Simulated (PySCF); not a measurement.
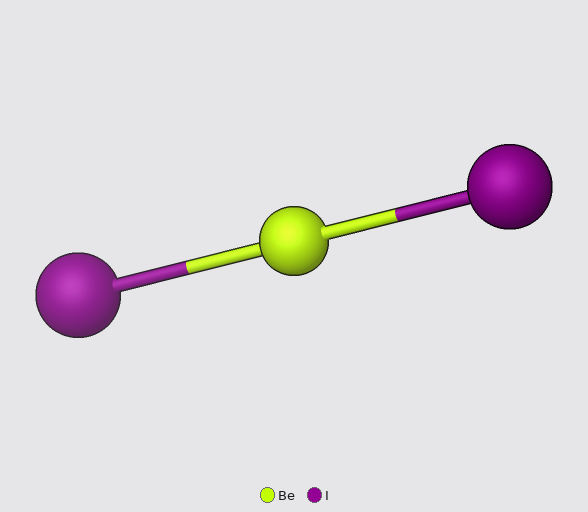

Computed geometry: B3LYP/def2-TZVP with core potentials optimisation. Level of theory: RKS-based B3LYP, Be def2-TZVP, I def2-TZVP with ECP28; scalar-relativistic core potentials; density fitting (PySCF 2.14.0).

What does the calculation give?

The species is BeI2.
- HOMO energy (Kohn–Sham orbital): −7.72 eV
- LUMO energy (Kohn–Sham orbital): −1.15 eV
- HOMO–LUMO gap: 6.57 eV
- mean static polarisability: 79.5 bohr³
- ideal-gas entropy at 298 K (rigid rotor, harmonic): 291.4 J/(mol K)
- harmonic zero-point energy: 8.3 kJ/mol

Timing: the PySCF run behind this (3 atoms in its input) needed 15 s (wall time) on 4 threads of Arm Neoverse V2. The host was shared with other jobs.
